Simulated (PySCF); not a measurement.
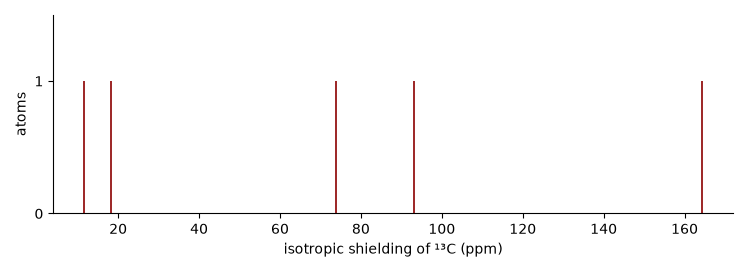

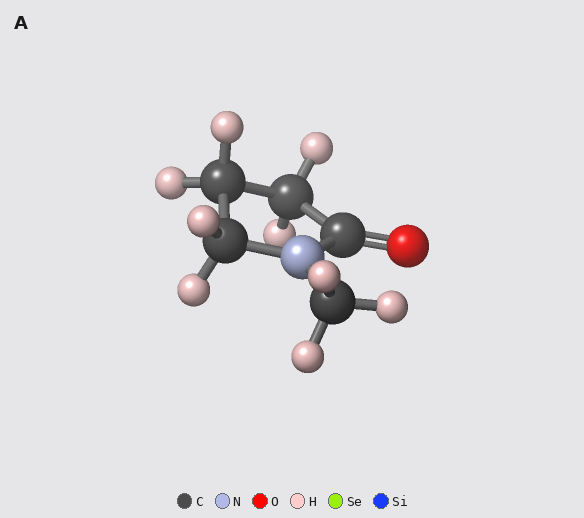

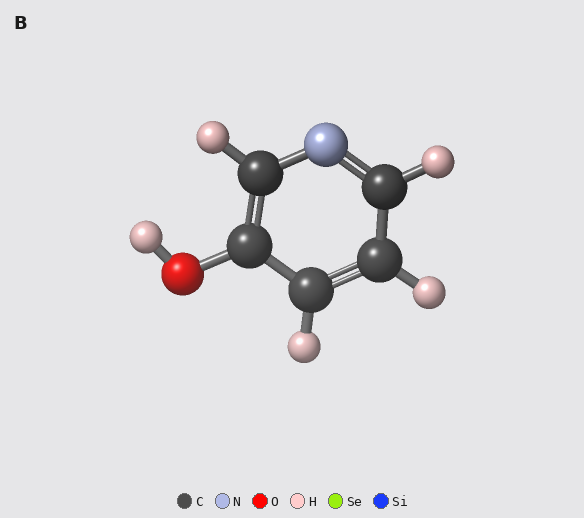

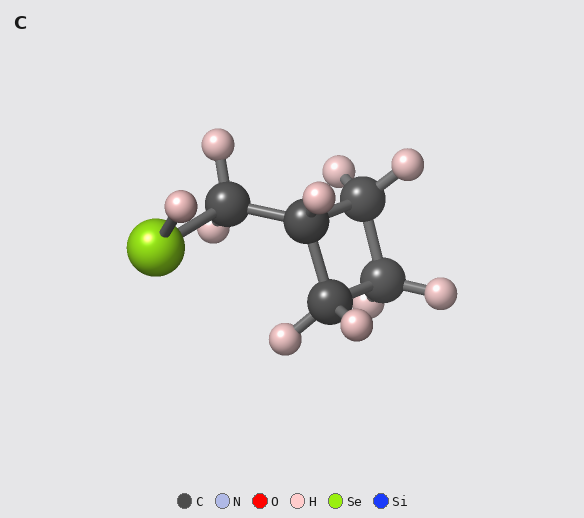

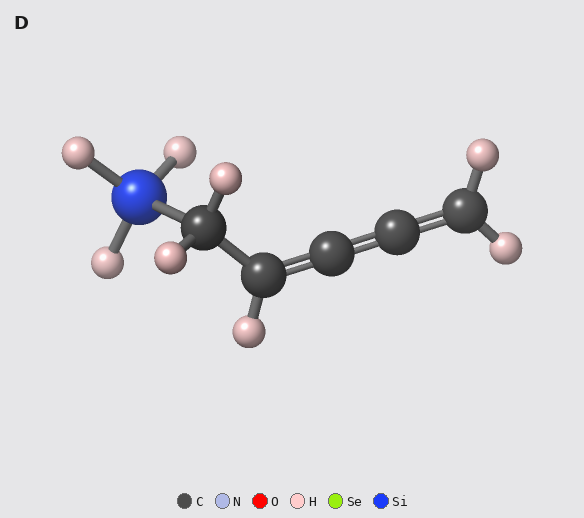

The sticks are computed shieldings of one of the molecules, for one fixed geometry (PBE0-D3(BJ)/def2-SVP) with near-equal lines merged to their mean. Low shielding means a high chemical shift. Method: GIAO OPBE/pcSseg-1 NMR shielding, non-relativistic, gas phase (PySCF 2.14.0).

Question: Which molecule gives this pattern?

Answer: D, `C=C=C=CC[SiH3]`. Its 5 C atoms give lines at 11.6, 18.2, 73.7, 93.1, 164.3 ppm.

Time and hardware: 4 timed runs behind this (OPBE/pcSseg-1 NMR shielding; inputs of 12 to 16 atoms) took 21 to 31 s of wall time each, on one thread (processor not recorded).
